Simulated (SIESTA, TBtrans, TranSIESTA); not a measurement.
# K chain with an S atom bridging one bond: electron transport, part 2 of 4

How does K chain with an S atom bridging one bond carry current as the voltage rises? The current runs along the third cell vector; the first and last atoms are layers of the leads.

SIESTA 5.4.2, TranSIESTA 5.4.2 and TBtrans 5.4.2; PBE, numerical atomic orbitals (DZP), PseudoDojo norm-conserving files converted to PSML; Green functions with half-infinite leads (the session's first sound run).

So far. Step 2 (Bulk run of the lead): SIESTA lists orbital radii in bohr. The longest on the lead's atoms, 10.01 bohr, is 5.30 Å, so two such orbitals overlap up to 10.60 Å; the nearest atoms of layers two apart are 12.30 Å apart. The projectors of the pseudopotentials let the Hamiltonian reach a little farther than the overlap. Step 3 (The junction at zero bias, case first run): The open region is not held to a fixed charge; it ends 0.032 electron over neutrality, which can shift levels.

## 4. Transmission at zero bias, case first run

This step: PBE, numerical atomic orbitals (DZP), PseudoDojo norm-conserving files converted to PSML; open system by non-equilibrium Green functions (TBtrans 5.4.2).

T(E) comes from the Green function of the saved Hamiltonian with both leads attached, energy by energy.

Contents of TBT.fdf:

```
TS.Voltage 0 eV
%block TBT.k
  1 0 0 0.0
  0 1 0 0.0
  0 0 1 0.0
%endblock TBT.k
%block TBT.Contour.line
  from -2.0125 eV to 2.0125 eV
  delta 0.025 eV
  method mid-rule
%endblock TBT.Contour.line
TBT.T.Bulk true
TBT.DOS.Gf true
TBT.T.Eig 3
TBT.Elecs.Eta 0.0001 eV
TBT.DOS.A true
TBT.Current.Orb true
%include DEV.fdf
```

On the command line:

```console
$ OMP_NUM_THREADS=1 mpirun -n 2 tbtrans TBT.fdf > main.tbt0.out
```

What it wrote:

```text
[set-up: chosen lines alone; mixer, timer, moment and ruler lines and repeats of a warning are left out throughout]
                           *  WELCOME TO TBtrans  *
reinit: Reading from file TBT.fdf
reinit: System Label: DEV
tbt: Number of transport k-points = 1
tbt: Electronic temperature (reference)             =  300.0000 K
tbt: No applied bias
tbt:           >> Electrodes <<
tbt: >> Left
tbt:   Chemical shift                               =    0.000000 eV
tbt:   Electronic temperature                       =  300.000000 K
tbt:   Electrode self-energy imaginary Eta          =  0.1000E-03 eV
tbt: >> Right
tbt:   Chemical shift                               =    0.000000 eV
tbt:   Electronic temperature                       =  300.000000 K
tbt:   Electrode self-energy imaginary Eta          =  0.1000E-03 eV
ts:              >> TBtrans contour <<
 Left principal cell is perfect!
 Right principal cell is perfect!
Region (5): [A]-device
  [ 3 -- 7 ]
  [ 1 -- 2 ]
  [ 3 -- 4 ]
  [ 8 -- 9 ]
  [ 6 -- 7 ]
Region (3): [TRI] device region
tbt: [memory] sum of electrode and sparse: 208.988 kB
tbt: Estimated file size of DEV.TBT.nc: 1.741 MB
[...]
Currents (ensure entire Fermi function window):
Left -> Right, V [V] / I [A]:  0.00000     V /  0.00000     A
Left -> Right, V [V] / P [W]:  0.00000     V /  0.00000     W
```

The job ended after 0.73 s (2 MPI ranks of Arm Neoverse V1, shared host; peak memory 0.19 GiB).

Numbers from this step:

```
transmission at the Fermi level : 0.02509
open channels of the lead       : 0.9996
conductance                     : 0.02488 G₀
thermopower                     : -31.16 μV/K
```

One spin; set to 0 where a lead has no channel. Transmission against energy, zero at the Fermi level:

```tsv
energy (eV)	transmission
-2.000	0
-1.800	0
-1.600	0
-1.400	0
-1.200	0
-1.000	0
-0.800	0
-0.600	0.562
-0.525	0.990
-0.400	0.0858
-0.200	0.00285
0.000	0.0251
0.200	0.0430
0.400	0.0583
0.600	0.0786
0.800	0.112
1.000	0.164
1.200	0.230
1.350	0.261
1.400	0.257
1.600	0.0379
1.800	0.0109
1.925	1.00
2.000	0.192
```

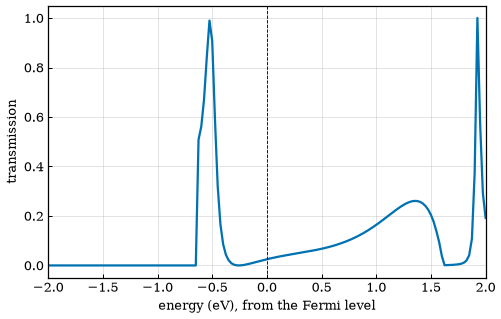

Transmission, plotted against energy.

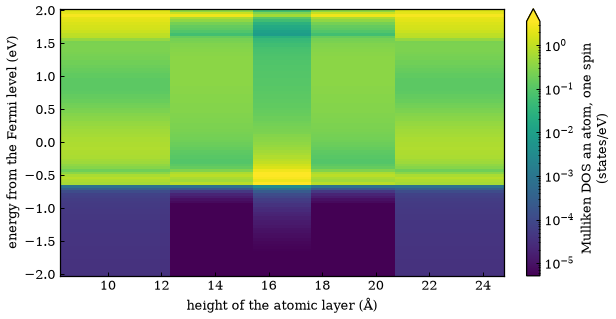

Mulliken DOS an atom, one spin over height of the atomic layer and energy from the Fermi level.

One spin. Open channels of the lead against energy, zero at the Fermi level:

```tsv
energy (eV)	open channels of the lead
-0.800	8.5e-9
-0.600	0.999
-0.400	0.999
-0.200	0.999
0.000	1.000
0.200	1.000
0.400	1.000
0.600	1.000
0.800	1.000
1.000	1.000
1.200	1.000
1.400	1.000
1.600	3.00
1.800	2.00
2.000	2.00
```

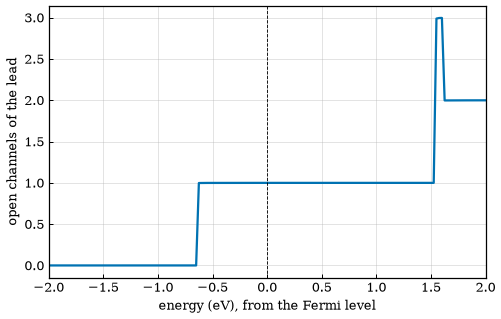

Open channels of the lead against energy.

The density of states, device has structure finer than the step of the table below, so its rows give means over 0.25 eV, whole bins alone (the curve runs from -2 to 2 eV). Peaks (eV: height): -0.625: 6.84, -0.500: 8.12, 1.925: 11.6.

One spin; device region. Density of states, device against energy, zero at the Fermi level; means over each step:

```tsv
energy (eV)	density of states, device (states/eV)
-1.00	1.4e-4
-0.75	0.676
-0.50	5.39
-0.25	2.25
0.00	2.05
0.25	1.60
0.50	1.20
0.75	1.02
1.00	1.06
1.25	1.18
1.50	1.34
1.75	3.42
```

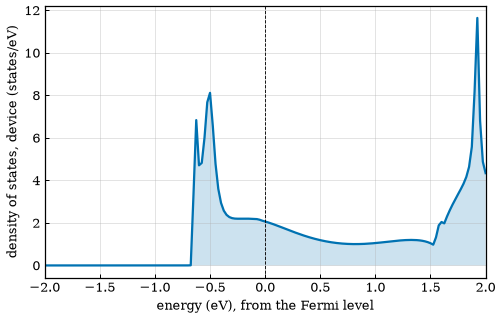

Density of states, device against energy.

The eigenchannel transmission by energy, zero at the Fermi level:

```tsv
energy (eV)	channel 1	channel 2	channel 3
-2.000	3.7e-10	9.5e-18	2.8e-18
-1.800	3.8e-10	7.8e-18	1.5e-18
-1.600	3.8e-10	8.7e-18	2.2e-18
-1.400	3.9e-10	1.6e-17	2.0e-18
-1.200	3.9e-10	1.8e-16	2.8e-18
-1.000	3.9e-10	9.6e-15	2.8e-18
-0.800	4.1e-10	4.9e-12	6.7e-18
-0.600	0.562	2.7e-10	2.3e-15
-0.400	0.0858	1.4e-10	7.3e-17
-0.200	0.00285	1.3e-9	4.3e-18
0.000	0.0251	5.2e-10	1.1e-17
0.200	0.0430	4.5e-10	7.8e-18
0.400	0.0583	4.2e-10	7.6e-18
0.600	0.0786	4.1e-10	1.3e-17
0.800	0.112	4.1e-10	2.1e-17
1.000	0.164	4.0e-10	1.5e-16
1.200	0.230	4.0e-10	5.0e-15
1.400	0.257	4.0e-10	4.5e-13
1.600	0.0374	4.7e-4	9.6e-5
1.800	0.00737	0.00349	2.0e-8
2.000	0.186	0.00631	3.2e-8
```

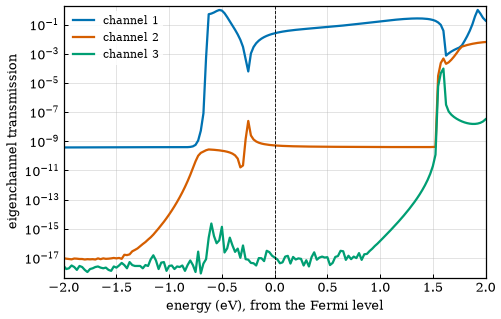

Eigenchannel transmission against energy.

The conductance is 0.0249 G0. At the Fermi level one eigenchannel carries it, with T = 0.025. The thermopower is negative, since T(E) rises through the Fermi level. By hand: With G0 = 2e²/h = 77.48 µS, G = 0.0249 × 77.48 µS = 1.93 µS, a resistance of 519 kΩ. Mott's formula S = −(π²k²T/3e) d ln T/dE has the factor 7.33 µV/K × eV at 300 K; T(−0.05 eV) = 0.01955 and T(+0.05 eV) = 0.03020 give a slope of 4.35 per eV and S ≈ -31.9 µV/K, against -31.2 from the full integral. The shot noise follows from the channels: F = ΣT(1 − T)/ΣT = 0.0245 / 0.0251 = 0.97.

## 5. The open system under bias, bias 0.2 V

This step: PBE, numerical atomic orbitals (DZP), PseudoDojo norm-conserving files converted to PSML; open system by non-equilibrium Green functions (TranSIESTA 5.4.2).

The lower lead's level is set to +0.1 eV and the upper one's to -0.1 eV. The run starts from the density of the voltage before, since a large jump in bias often fails to converge.

Contents of DEV.fdf:

```
SystemLabel DEV
NumberOfAtoms 9
NumberOfSpecies 2
%block ChemicalSpeciesLabel
  1 19 K
  2 16 S
%endblock ChemicalSpeciesLabel
LatticeConstant 1.0 Ang
%block LatticeVectors
  9.000000 0.000000 0.000000
  0.000000 9.000000 0.000000
  0.000000 0.000000 33.000000
%endblock LatticeVectors
AtomicCoordinatesFormat Ang
%block AtomicCoordinatesAndAtomicSpecies
  4.500000 4.500000 2.050000 1
  4.500000 4.500000 6.150000 1
  4.500000 4.500000 10.250000 1
  4.500000 4.500000 14.350000 1
  6.433611 4.500000 16.500000 2
  4.500000 4.500000 18.650000 1
  4.500000 4.500000 22.750000 1
  4.500000 4.500000 26.850000 1
  4.500000 4.500000 30.950000 1
%endblock AtomicCoordinatesAndAtomicSpecies
XC.Functional GGA
XC.Authors PBE
PAO.BasisSize DZP
PAO.EnergyShift 0.01 Ry
PAO.SplitNorm 0.15
Mesh.Cutoff 300 Ry
ElectronicTemperature 300 K
Spin non-polarized
MaxSCFIterations 120
SCF.MustConverge true
SCF.DM.Tolerance 0.002
SCF.H.Tolerance 0.03 eV
TS.SCF.DM.Tolerance 0.0001
TS.SCF.H.Tolerance 3.675e-04 Ry
SCF.Mixer.Method Pulay
SCF.Mixer.Weight 0.1
SCF.Mixer.History 4
WriteMullikenPop 1
%block kgrid.MonkhorstPack
  1 0 0 0.0
  0 1 0 0.0
  0 0 5 0.0
%endblock kgrid.MonkhorstPack
%block TS.Elecs
  Left
  Right
%endblock TS.Elecs
%block TS.Elec.Left
  HS ELEC.TSHS
  DM-init bulk
  chemical-potential Left
  semi-inf-direction -A3
  electrode-position 1
  bulk true
  Eta 0.0001 eV
  Out-of-core true
  tbt.Out-of-core false
%endblock TS.Elec.Left
%block TS.Elec.Right
  HS ELEC.TSHS
  DM-init bulk
  chemical-potential Right
  semi-inf-direction +A3
  electrode-position end -1
  bulk true
  Eta 0.0001 eV
  Out-of-core true
  tbt.Out-of-core false
%endblock TS.Elec.Right
%block TS.ChemPots
  Left
  Right
%endblock TS.ChemPots
%block TS.ChemPot.Left
  mu V/2
  contour.eq
    begin
      C-Left
      T-Left
    end
%endblock TS.ChemPot.Left
%block TS.Contour.C-Left
  part circle
  from -60.0 eV + V/2 to -10 kT + V/2
  points 40
  method g-legendre
%endblock TS.Contour.C-Left
%block TS.Contour.T-Left
  part tail
  from prev to inf
  points 10
  method g-fermi
%endblock TS.Contour.T-Left
%block TS.ChemPot.Right
  mu -V/2
  contour.eq
    begin
      C-Right
      T-Right
    end
%endblock TS.ChemPot.Right
%block TS.Contour.C-Right
  part circle
  from -60.0 eV - V/2 to -10 kT - V/2
  points 40
  method g-legendre
%endblock TS.Contour.C-Right
%block TS.Contour.T-Right
  part tail
  from prev to inf
  points 10
  method g-fermi
%endblock TS.Contour.T-Right
TS.Elecs.Neglect.Principal true
TS.Contours.Eq.Pole 2.5 eV
%block TS.Contours.nEq
  neq
%endblock TS.Contours.nEq
%block TS.Contour.nEq.neq
  part line
  from -|V|/2 - 5 kT to |V|/2 + 5 kT
  delta 0.02 eV
  method mid-rule
%endblock TS.Contour.nEq.neq
SaveElectrostaticPotential true
DM.UseSaveDM true
SolutionMethod transiesta
TS.Voltage 0.2 eV
TS.SCF.dQ.Converge false
TS.Contours.nEq.Eta 0.005 eV
```

On the command line:

```console
$ OMP_NUM_THREADS=1 mpirun -n 2 siesta DEV.fdf > main.scf0.2.out
```

What it wrote:

```text
[set-up: chosen lines alone; mixer, timer, moment and ruler lines and repeats of a warning are left out throughout]
                           *  WELCOME TO SIESTA  *
reinit: Reading from file DEV.fdf
reinit: System Label: DEV
Semicore shell(s) with  8 electrons included in the valence for K
# WARNING: This information might be incomplete!
siesta: System type = bulk
initatomlists: Number of atoms, orbitals, and projectors:      9    85   162
redata: Spin configuration                          = none
redata: Mesh Cutoff                                 =   300.0000 Ry
redata: Max. number of SCF Iter                     =      120
Total number of electrons:    78.000000
siesta: k-grid: Number of k-points = 3
ts: Voltage                                         =    0.2000 Volts
ts: Electronic temperature                          =  300.000000 K
ts: Solution method                                 =    BTD
ts:           >> Electrodes <<
ts: >> Left
ts:   Semi-infinite direction for electrode         = negative wrt. E3
ts:   Chemical shift                                =    0.100000 eV
ts:   Electronic temperature                        =  300.000000 K
ts:   Bulk H, S in electrode region                 =    T
ts: >> Right
ts:   Semi-infinite direction for electrode         = positive wrt. E3
ts:   Chemical shift                                =   -0.100000 eV
ts:   Electronic temperature                        =  300.000000 K
ts:   Bulk H, S in electrode region                 =    T
ts:            >> Residual contour <<
ts:    Number of poles                              =   16
ts:    Number of poles                              =   16
ts:          >> Equilibrium contour <<
ts:         >> non-Equilibrium contour <<
 Left principal cell is perfect!
 Right principal cell is perfect!
Attempting to read DM, EDM from TSDE file... Succeeded...
                     *  WELCOME TO TRANSIESTA  *
InitMesh: MESH = 96 x 96 x 360 = 3317760
InitMesh: Mesh cutoff (required, used) =   300.000   314.456 Ry
[...]
transiesta: Charge distribution, target =     78.00000
Total charge                  [Q]  :     78.03239
Device                        [D]  :     41.70081
Left                          [E1] :    17.72939
Left                 / device [C1] :     0.30109
Right                         [E2] :    17.72939
Right                / device [C2] :     0.30109
Other                         [O]  :      0.27061
Excess charge                [dQ]  :  3.23873E-02
ts-q:         D        E1        C1        E2        C2         dQ
ts-q:    41.497    17.729     0.306    17.729     0.275 -0.192E+00
[...]
iscf     Eharris(eV)        E_KS(eV)     FreeEng(eV)     dDmax    Ef(eV) dHmax(eV)
ts-scf:    1    -8406.334328    -8407.822474    -8407.822474  0.210490 -2.336035  3.043141
ts-q:    42.402    17.729     0.266    17.729     0.312  0.710E+00
ts-scf:    2    -8407.792709    -8409.727655    -8409.727655  0.400136 -2.336035  6.623377
ts-q:    41.893    17.729     0.275    17.729     0.317  0.215E+00
ts-scf:    3    -8408.401155    -8409.030171    -8409.030171  0.151222 -2.336035  2.978484
ts-q:    41.671    17.729     0.293    17.729     0.311  0.358E-02
ts-scf:    4    -8408.161776    -8408.734633    -8408.734633  0.179441 -2.336035  0.512840
ts-q:    41.729    17.729     0.293    17.729     0.308  0.591E-01
ts-scf:    5    -8408.980691    -8408.871125    -8408.871125  0.039930 -2.336035  0.347273
ts-q:    41.694    17.729     0.295    17.729     0.306  0.244E-01
ts-scf:    6    -8408.693206    -8408.782610    -8408.782610  0.022720 -2.336035  0.115842
ts-q:    41.704    17.729     0.295    17.729     0.305  0.341E-01
ts-scf:    7    -8408.826171    -8408.805254    -8408.805254  0.007949 -2.336035  0.035058
ts-q:    41.702    17.729     0.296    17.729     0.304  0.320E-01
ts-scf:    8    -8408.793372    -8408.799275    -8408.799275  0.002326 -2.336035  0.010488
ts-q:    41.702    17.729     0.296    17.729     0.304  0.322E-01
ts-scf:    9    -8408.798729    -8408.799009    -8408.799009  0.000968 -2.336035  0.007504
ts-q:    41.702    17.729     0.297    17.729     0.304  0.318E-01
ts-scf:   10    -8408.795758    -8408.797364    -8408.797364  0.001039 -2.336035  0.004331
ts-q:    41.702    17.729     0.296    17.729     0.304  0.318E-01
ts-scf:   11    -8408.797902    -8408.797626    -8408.797626  0.000747 -2.336035  0.002066
ts-q:    41.702    17.729     0.297    17.729     0.304  0.320E-01
ts-scf:   12    -8408.798817    -8408.798241    -8408.798241  0.000183 -2.336035  0.001951
ts-q:    41.702    17.729     0.297    17.729     0.304  0.318E-01
ts-scf:   13    -8408.797098    -8408.797654    -8408.797654  0.000177 -2.336035  0.001403
ts-q:    41.702    17.729     0.296    17.729     0.304  0.320E-01
ts-scf:   14    -8408.798592    -8408.798132    -8408.798132  0.000114 -2.336035  0.001561
ts-q:    41.702    17.729     0.297    17.729     0.304  0.319E-01
ts-scf:   15    -8408.797855    -8408.797991    -8408.797991  0.000142 -2.336035  0.001035
ts-q:    41.702    17.729     0.297    17.729     0.304  0.320E-01
ts-scf:   16    -8408.798196    -8408.798095    -8408.798095  0.000138 -2.336035  0.000838
ts-q:    41.702    17.729     0.297    17.729     0.304  0.319E-01
ts-scf:   17    -8408.797787    -8408.797940    -8408.797940  0.000051 -2.336035  0.000508
SCF Convergence by DM+H criterion
max |DM_out - DM_in|         :     0.0000509090
max |H_out - H_in|      (eV) :     0.0005077525
     Q(TS) - Q(dev)          :     0.0319391447
SCF cycle converged after 17 iterations
[...]
siesta: E_KS(eV) =            -6831.8804
[...]
Max    0.326829    constrained
[...]
Max    0.326829    constrained
[...]
transiesta: Charge distribution, target =     78.00000
Total charge                  [Q]  :     78.03194
Device                        [D]  :     41.70199
Left                          [E1] :    17.72939
Left                 / device [C1] :     0.29651
Right                         [E2] :    17.72939
Right                / device [C2] :     0.30405
Other                         [O]  :      0.27061
Excess charge                [dQ]  :  3.19391E-02
[...]
siesta: Final energy (eV):
siesta:  Band Struct. =   -1475.789890
siesta:       Kinetic =    2346.573637
siesta:       Hartree =    3930.561792
siesta:         Edftu =       0.000000
siesta:       Eso     =       0.000000
siesta:    Ext. field =       0.000000
siesta:         Exch. =   -1369.064646
siesta:         Corr. =    -100.576804
siesta:     Bulk bias =       0.000000
siesta:   Exch.-corr. =   -1469.641450
siesta:  Ion-electron =  -10326.742858
siesta:       Ion-ion =   -1312.631502
siesta:       Ekinion =       0.000000
siesta: D3 dispersion =       0.000000
siesta:         Total =   -6831.880381
ts:         E-dN  =       0.262810
ts:     Band Stru =    -751.163963
ts:       Kinetic =    1227.127794
ts:      Ion-elec =  -10784.214574
ts:         Total =   -8408.797940
siesta:         Fermi =      -2.336035
siesta: Atomic forces (eV/Ang):
siesta:      1    0.000153    0.000000   -0.046913
siesta:      2   -0.000852    0.000000   -0.016079
siesta:      3    0.000328   -0.000000    0.006664
siesta:      4    0.142055   -0.000000    0.023630
siesta:      5   -0.326829   -0.000000    0.069536
siesta:      6    0.182492   -0.000000   -0.089012
siesta:      7    0.003267    0.000000   -0.020628
siesta:      8   -0.000857    0.000000    0.057212
siesta:      9    0.000140   -0.000000    0.003086
siesta: ----------------------------------------
siesta:    Tot   -0.000103    0.000000   -0.012503
[...]
WARNING: BASIS_ENTHALPY and BASIS_HARRIS_ENTHALPY files are deprecated. They will be removed in future releases.
[...]
Mulliken Atomic Populations:
Atom #   charge [q] valence [e]  Species
     1     0.000334    8.999666  K
     2    -0.013287    9.013287  K
     3    -0.017671    9.017671  K
     4     0.286096    8.713904  K
     5    -0.553071    6.553071  S
     6     0.280031    8.719969  K
     7     0.002348    8.997652  K
     8    -0.016978    9.016978  K
     9     0.000259    8.999741  K
--------------------
 Total    -0.031939
dhscf: Vacuum level (max, mean) =    1.213516    0.135957 eV
[...]
Job completed
Job completed
```

It took 45 s on 2 MPI ranks; peak memory 0.87 GiB.

Numbers from this step:

- excess charge of the open region: 0.0319 e

Electrostatic, mean over the points within 1.5 Å of the atoms' projections. Potential energy less that at 0 V, bias 0.2 V against z:

```tsv
z (Å)	potential energy less that at 0 V, bias 0.2 V (eV)
0.0	0.1000
2.5	0.0981
5.0	0.0954
7.5	0.0920
10.0	0.119
12.5	0.0960
15.0	6.9e-4
17.5	-0.0257
20.0	-0.0769
22.5	-0.118
25.0	-0.0982
27.5	-0.0965
30.0	-0.0985
32.5	-0.100
```

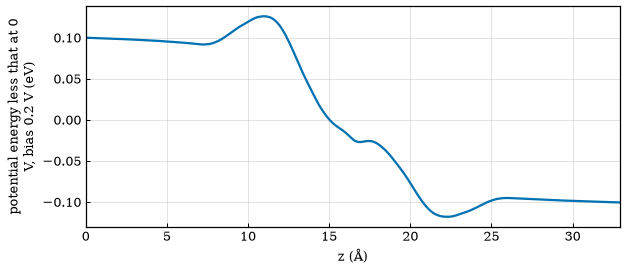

Potential energy less that at 0 V, bias 0.2 V, plotted against z.

The open region is not held to a fixed charge; it ends 0.032 electron over neutrality, which can shift levels.

## 6. Transmission and current under bias, bias 0.2 V

This step: PBE, numerical atomic orbitals (DZP), PseudoDojo norm-conserving files converted to PSML; open system by non-equilibrium Green functions (TBtrans 5.4.2).

The transmission is formed anew from the Hamiltonian under bias, and the current is its integral weighted by the difference of the leads' Fermi functions.

TBT.fdf, as its differences from that of step 4:

```diff
@@ -1,2 +1,2 @@
-TS.Voltage 0 eV
+TS.Voltage 0.2 eV
 %block TBT.k
```

On the command line:

```console
$ OMP_NUM_THREADS=1 mpirun -n 2 tbtrans TBT.fdf > main.tbt0.2.out
```

What it wrote:

```text
[set-up: chosen lines alone; mixer, timer, moment and ruler lines and repeats of a warning are left out throughout]
                           *  WELCOME TO TBtrans  *
reinit: Reading from file TBT.fdf
reinit: System Label: DEV
tbt: Number of transport k-points = 1
tbt: Electronic temperature (reference)             =  300.0000 K
tbt: Voltage                                        =    0.2000 Volts
tbt:           >> Electrodes <<
tbt: >> Left
tbt:   Chemical shift                               =    0.100000 eV
tbt:   Electronic temperature                       =  300.000000 K
tbt:   Electrode self-energy imaginary Eta          =  0.1000E-03 eV
tbt: >> Right
tbt:   Chemical shift                               =   -0.100000 eV
tbt:   Electronic temperature                       =  300.000000 K
tbt:   Electrode self-energy imaginary Eta          =  0.1000E-03 eV
ts:              >> TBtrans contour <<
 Left principal cell is perfect!
 Right principal cell is perfect!
Region (5): [A]-device
  [ 3 -- 7 ]
  [ 1 -- 2 ]
  [ 3 -- 4 ]
  [ 8 -- 9 ]
  [ 6 -- 7 ]
Region (3): [TRI] device region
tbt: [memory] sum of electrode and sparse: 208.988 kB
tbt: Estimated file size of DEV.TBT.nc: 1.741 MB
[...]
Currents (ensure entire Fermi function window):
Left -> Right, V [V] / I [A]: 0.200000     V / 0.198704E-06 A
Left -> Right, V [V] / P [W]: 0.200000     V / -.154125E-07 W
```

Run time: 0.72 s. Hardware: 2 MPI ranks; peak memory 0.19 GiB.

Numbers from this step:

* transmission at the Fermi level: 0.02599
* current: 3.97e-7 A, both spins

One spin; bias 0.2 V; set to 0 where a lead has no channel. The transmission by energy, zero at the mean Fermi level:

```tsv
energy (eV)	transmission
-2.0000	0
-1.7500	0
-1.5000	0
-1.2500	0
-1.0000	0
-0.7500	0
-0.5000	0.670
-0.2500	6.0e-4
0.0000	0.0260
0.2500	0.0482
0.5000	0.0696
0.7500	0.105
1.0000	0.167
1.2500	0.242
1.3250	0.250
1.5000	0.104
1.7500	0.00325
1.9000	0.541
2.0000	0.265
```

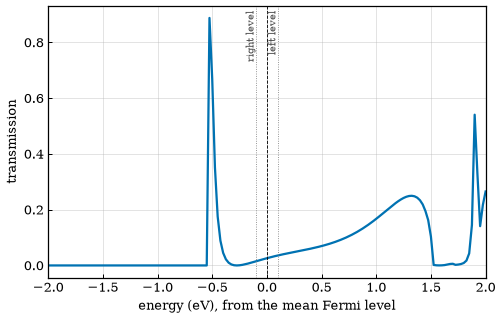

Transmission against energy.

The current is 0.397 μA for both spins, so I/V is 0.0256 G0. TBtrans prints one spin, half of that. By hand: Landauer's sum over the window from -0.1 to 0.1 eV: T at five even points is 0.0148, 0.0205, 0.0260, 0.0311, 0.0358, Simpson's rule gives a mean of 0.0258, and I ≈ 77.48 µS × 0.0258 × 0.2 V = 0.399 μA, with sharp Fermi edges.

[end of part 2 of 4]

[Logs are printed without paths, hosts, clocks, repeated set-up lines and the standing remarks that a program may print on its own settings, such as how far it seeks lower states.]

[Hosts, paths, dates, database ids (printed as entryN), source tags and the programs' standing remarks are cut or masked in the printed files.]

[The hand estimate by Mott's formula is printed only where it lies within 25 % of the full integral.]
